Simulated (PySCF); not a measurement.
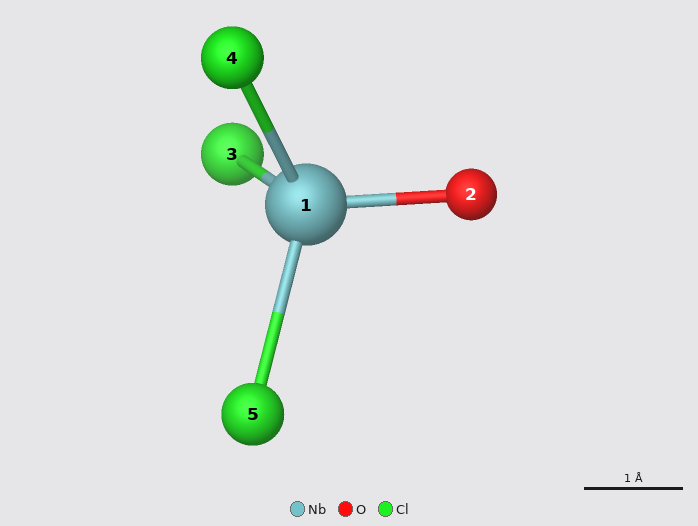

Orthographic view with a scale bar. Charge 0, singlet. The computed structure is the end point of a PBE/def2-SVP with core potentials optimisation.

Reconstruct the coordinates (Å) as seen: x to the right, y up, z towards the viewer, origin at the mean of the atomic positions.

```xyz
5
NbCl3O
Nb   0.07   0.00   0.00
O    1.77   0.11  -0.03
Cl  -0.68   0.52  -2.11
Cl  -0.68   1.51   1.56
Cl  -0.47  -2.15   0.58
```

The search tried a few shapes and spins; others may lie lower.

Run time: the run behind this (5 atoms in its input) needed 27 s on 4 threads (processor not recorded).
